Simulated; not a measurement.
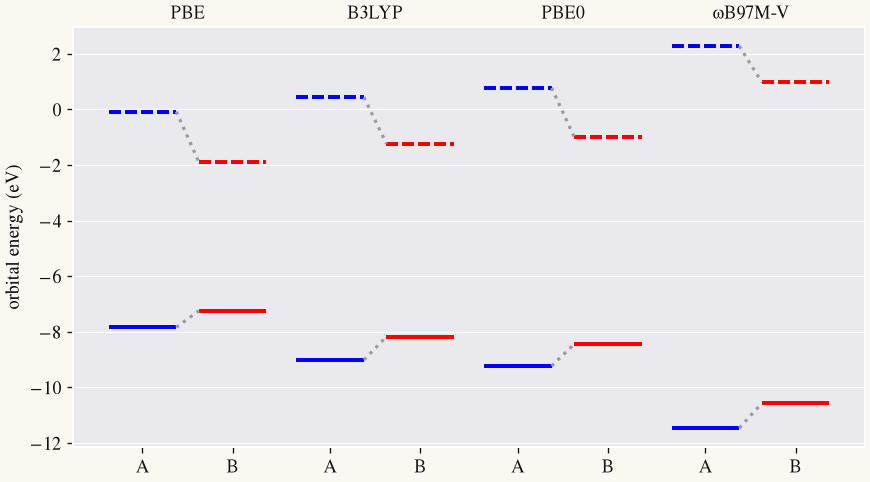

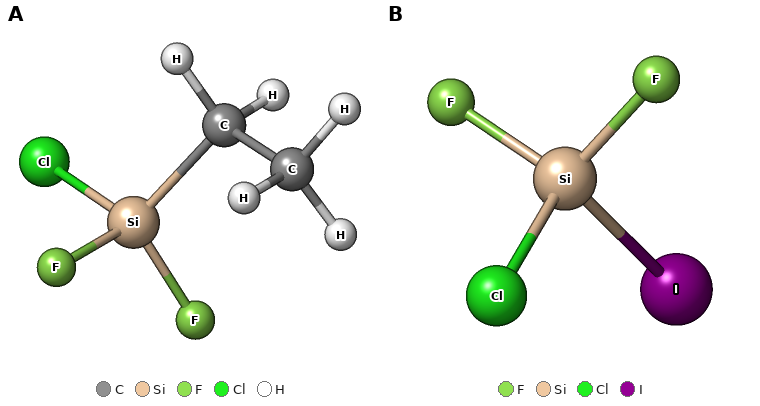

One change: A, C₂H₅ClF₂Si (SMILES CC[Si](F)(F)Cl), becomes B, SiIClF₂ (SMILES F[Si](F)(Cl)I). C₂H₅ on Si is replaced by I. HOMO (solid) and LUMO (dashed) computed in def2-TZVPP at PBE0-D4/def2-TZVP geometries, both minima by their frequencies, gas phase. Empty levels above zero depend strongly on the basis.

### What does the change do to HOMO and LUMO?

PBE: the HOMO rises by 0.59 eV, the LUMO falls by 1.81 eV, and the separation goes from 7.76 to 5.36 eV. B3LYP: the HOMO rises by 0.84 eV, the LUMO falls by 1.68 eV, and the separation goes from 9.45 to 6.94 eV. PBE0: the HOMO rises by 0.78 eV, the LUMO falls by 1.76 eV, and the separation goes from 10.01 to 7.46 eV. ωB97M-V: the HOMO rises by 0.88 eV, the LUMO falls by 1.30 eV, and the separation goes from 13.74 to 11.55 eV.

### Do the functionals agree on the effect?

They agree on the direction for both levels; the HOMO shift lies between 0.59 and 0.88 eV and the LUMO shift between −1.81 and −1.30 eV, while the separations themselves differ by up to 6.2 eV between functionals.

Note: core potentials past krypton; spin-orbit coupling is left out, and with I it can shift these values; one conformer of each flexible molecule.
